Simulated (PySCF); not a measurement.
# Excited-state calculation, with input and output: C$_{7}$H$_{7}$NO

- system: C$_{7}$H$_{7}$NO
- method: TDA OPBE/def2-SVPD, vertical, gas phase, core orbitals frozen in the response (PySCF 2.14.0)

The geometry comes from this level: GFN2-xTB. It belongs to a series of runs on one base structure; here: OPBE/def2-SVPD; 1 states, TDA.

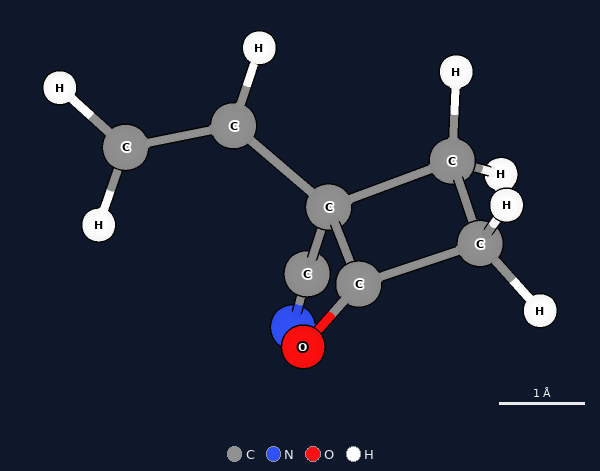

Figure 1. The input geometry (ball-and-stick view, seen at a tilt). Bond lengths as drawn: C–C 1.32 to 1.55 Å, C–H 1.08 to 1.09 Å, C–N 1.14 Å and C–O 1.19 Å.

## Key numbers

| quantity | value |
| --- | --- |
| outcome | converged |
| total energy | −400.416374 hartree |
| HOMO | −6.28 eV |
| LUMO | −2.69 eV |
| dipole moment | 4.61 D |
| mean polarisability | 85.67 a.u. |
| lowest singlet excitation | 3.85 eV |
| hardware | 1 CPU thread, shared host |
| wall time | 51 s |
| peak memory | 0.74 GiB |

Settings chosen away from the usual ones: OPBE/def2-SVPD; 1 states, TDA.

## Input file
```
{"job": {"kind": "uv", "xc": "OPBE", "basis": "def2-SVPD", "nstates": 1, "ntriplets": 5, "tda": true}, "charge": 0, "multiplicity": 1}
C      2.359934     0.178283     1.071307
C      1.331976    -0.481946     0.570395
C      0.114726     0.178061    -0.007038
C      0.429921     1.420792    -0.656841
N      0.653110     2.405126    -1.194273
C     -0.870166    -0.700859    -0.824163
C     -1.991149    -0.424688     0.192523
C     -1.023865     0.366694     1.033102
O     -1.059146     0.900450     2.095018
H      3.197131    -0.337607     1.508158
H      2.405732     1.254485     1.063743
H      1.292981    -1.562640     0.593577
H     -1.062965    -0.333566    -1.829888
H     -0.562253    -1.742804    -0.876789
H     -2.814336     0.182173    -0.182760
H     -2.409228    -1.293010     0.700002
```

The first line tells a small driver script what to run in PySCF; the rest is the geometry in Å.

Launched with:
```bash
OMP_NUM_THREADS=1 python <driver script> task.json out
```

## Log
```
coarse grid: 14096 points
cycle   1  E = -400.2064663782  dE =  1.205e+00  |g| = 8.731e-01  |ddm| = 7.801e+00
cycle   2  E = -399.0212064654  dE =  1.185e+00  |g| = 2.494e+00  |ddm| = 8.470e+00
cycle   3  E = -400.3387975772  dE = -1.318e+00  |g| = 3.745e-01  |ddm| = 6.832e+00
cycle   4  E = -400.3721811797  dE = -3.338e-02  |g| = 1.309e-01  |ddm| = 1.342e+00
cycle   5  E = -400.3728640723  dE = -6.829e-04  |g| = 1.258e-01  |ddm| = 4.711e-01
cycle   6  E = -400.3763006451  dE = -3.437e-03  |g| = 1.621e-02  |ddm| = 2.502e-01
cycle   7  E = -400.3763519624  dE = -5.132e-05  |g| = 6.819e-03  |ddm| = 6.221e-02
cycle   8  E = -400.3763617352  dE = -9.773e-06  |g| = 2.896e-03  |ddm| = 1.971e-02
final grid: 138264 points
cycle   9  E = -400.4161367030  dE =  8.321e-05  |g| = 3.400e-02  |ddm| = 4.449e-01
cycle  10  E = -400.4143469222  dE =  1.790e-03  |g| = 9.954e-02  |ddm| = 2.205e-01
cycle  11  E = -400.4163580255  dE = -2.011e-03  |g| = 7.962e-03  |ddm| = 1.689e-01
cycle  12  E = -400.4163719408  dE = -1.392e-05  |g| = 2.697e-03  |ddm| = 2.122e-02
cycle  13  E = -400.4163736362  dE = -1.695e-06  |g| = 7.359e-04  |ddm| = 6.326e-03
cycle  14  E = -400.4163737288  dE = -9.260e-08  |g| = 4.235e-04  |ddm| = 2.467e-03
cycle  15  E = -400.4163737724  dE = -4.359e-08  |g| = 7.988e-05  |ddm| = 1.013e-03
cycle  16  E = -400.4163737739  dE = -1.500e-09  |g| = 2.829e-05  |ddm| = 3.573e-04
cycle  17  E = -400.4163737741  dE = -1.929e-10  |g| = 6.254e-06  |ddm| = 1.129e-04
```

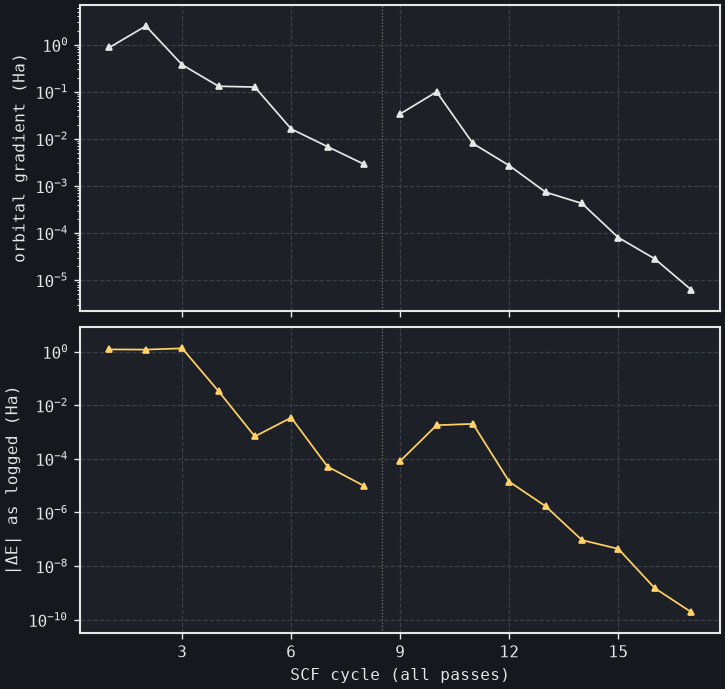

Figure 2. Convergence of the self-consistent field: orbital gradient and size of the energy change against the SCF cycle. The dotted line marks the change from a coarse to the final integration grid. The first 8 cycles use a coarse grid, the final grid takes over at cycle 9, and the field converges after 17 cycles in all.

```
converged SCF energy = -400.4163737741

Static polarisability (au): isotropic 85.669, principal 74.544 81.266 101.196

Singlet excitations
state   eV       nm        f      main configurations
  1   3.8473    322.3   0.00943   H->L 0.98

Triplet excitations (Tamm-Dancoff, eV): 3.3248 4.2352 4.6810 5.3927 5.4565
```

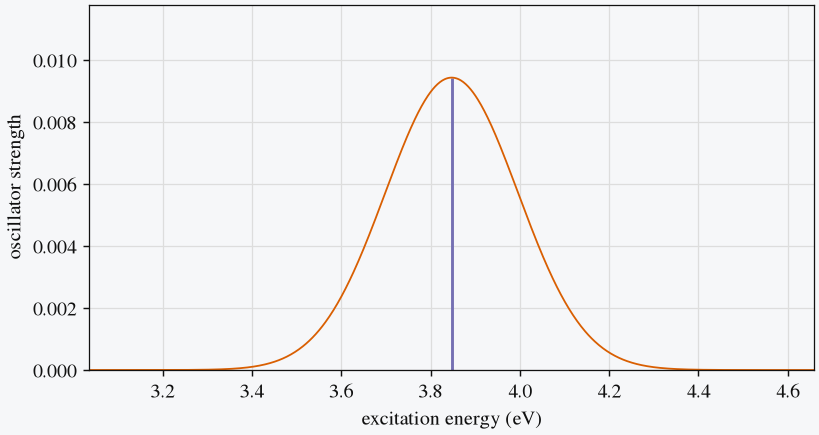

Figure 3. Computed excitations as sticks (degenerate states added up, dark ones marked on the axis), with a Gaussian envelope of 0.35 eV full width at half maximum, scaled to the tallest. Of the 1 states the lowest lies at 3.85 eV (f = 0.009); the strongest line is at 3.85 eV, or 322 nm (f = 0.009).

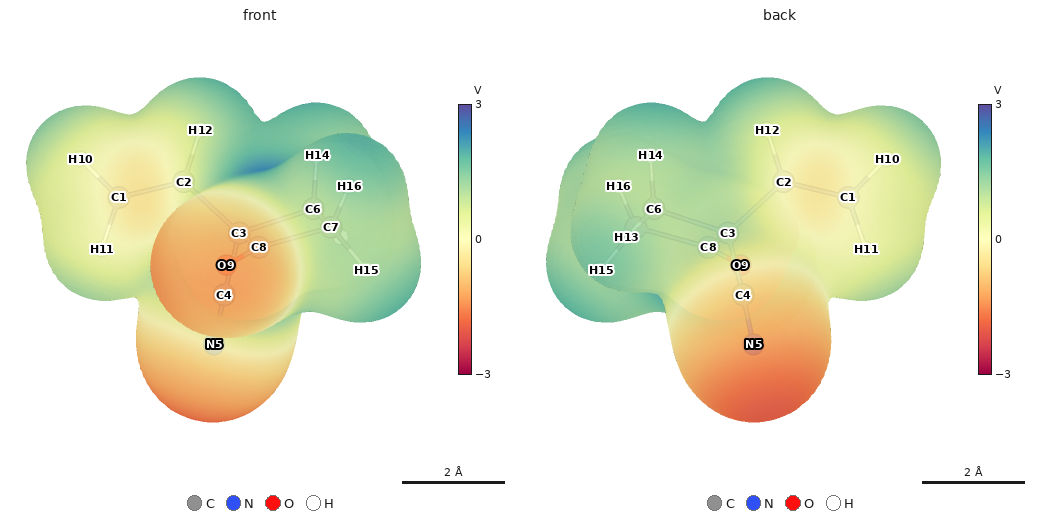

Figure 4. The electrostatic potential painted on the density surface at 0.004 e/bohr³, seen at a tilt and from behind; red is negative and blue positive. A positive charge is drawn to the negative regions and a negative charge to the positive ones. Its dipole moment is 4.61 D.

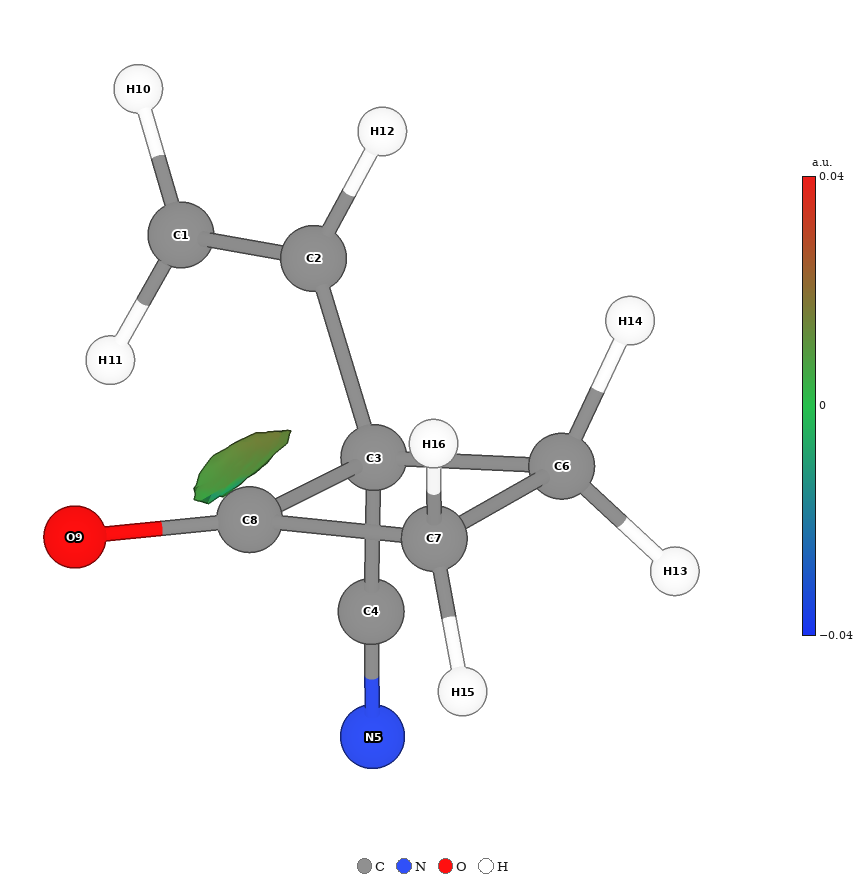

Figure 5. Non-covalent interaction (NCI) plot: the surface where the reduced density gradient is 0.6, for densities under 0.05 a.u., coloured by sign(λ₂)ρ; seen at an oblique angle. Between H11 and C1 on one side and C4 on the other: a weak, van der Waals-like contact (green).

Hardware used: one thread of Arm Neoverse V2. The machine was shared with other jobs.
